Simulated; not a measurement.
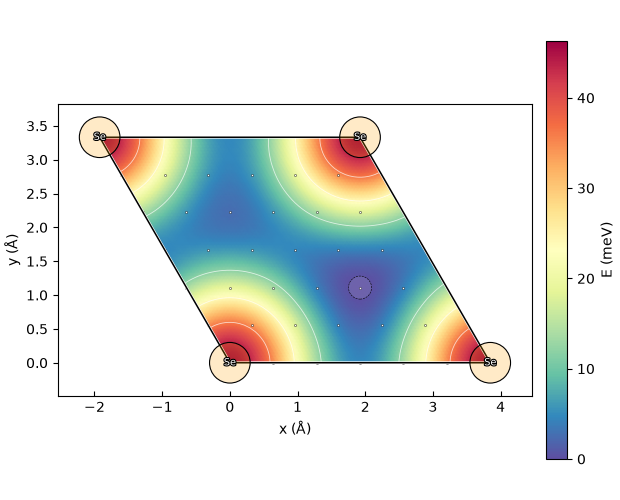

N₂ on a two-dimensional sheet of TePtSe of the 1T type (3 atoms of substrate and one adsorbate in a 1 × 1 cell). N2 is moved over the surface cell at a fixed height above a rigid substrate; the origin of the map has the adsorbate above Se2; the height is held at 3.40 Å. Places are given modulo a cell vector. The map is drawn in real space over the plane of the surface. Grid: 6 × 6 points; 10 points were computed and 26 follow by symmetry. Energies are in meV, from the lowest grid point. With one adsorbate in each 1 × 1 cell, its nearest image is 3.8 Å away, so neighbouring adsorbates interact. At a fixed height the lowest place need not be the adsorption site. This map comes from DFT PBE+D3(BJ), scalar-relativistic, plane waves, PAW. Settings: cutoff 420 eV, k-mesh 9×9×1, gaussian smearing 0.05 eV, no spin polarisation.

Drawn: a smooth colour map with a few white contour lines, dots at the grid points, labelled circles for the atoms of the top layer and small ones for the second layer, the outline of one cell of the plane. Between grid points the surface is interpolated.

The lowest grid point is at a threefold hollow over a second-layer Pt atom, (4/6, 2/6) of the cell vectors. A higher local minimum lies near a threefold hollow over a third-layer Te atom, (2/6, 4/6) of the cell vectors (2.6 meV above the lowest at that grid point). The highest grid point, the top site over a surface Se atom, (0/6, 0/6) of the cell vectors, lies 46.3 meV above the lowest. On the interpolated surface the easiest way out of the lowest well to the well at a threefold hollow over a third-layer Te atom, (2/6, 4/6) of the cell vectors passes a barrier of about 4.8 meV.

The scan is repeated with another setting: the height is held at 2.90 Å; all else is set up alike.

Question: What will the new map look like?

Answer: The lowest place stays at a threefold hollow over a second-layer Pt atom, (4/6, 2/6) of the cell vectors. The span from the lowest to the highest grid point grows from 46.3 to 222.2 meV. The easiest pass out of the lowest well goes from about 4.8 to about 17 meV on the interpolated surfaces. Higher wells of the new map: a threefold hollow over a third-layer Te atom, (2/6, 4/6) of the cell vectors, 5.9 meV up (that grid point lay 2.6 meV up before).

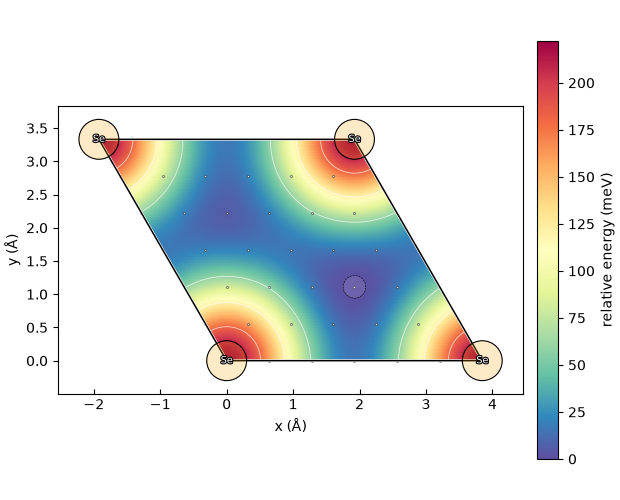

The map after the change, on a colour scale of its own. Drawn: a smooth colour map with a few white contour lines, dots at the grid points, labelled circles for the atoms of the top layer and small ones for the second layer, the outline of one cell of the plane. Between grid points the surface is interpolated.

Cost: of two timed runs behind this (inputs of 5 atoms), the shorter took 8.9 min of wall time and the longer 9.5 min, on one thread of Arm Neoverse N1. Launch command: `dft run input.yaml --threads 1 --pin off --max-ram 3072MiB --backend cpu --events-out ev --progress --plain --runs-dir out`. The hosts were shared with other jobs. The program was a development build.
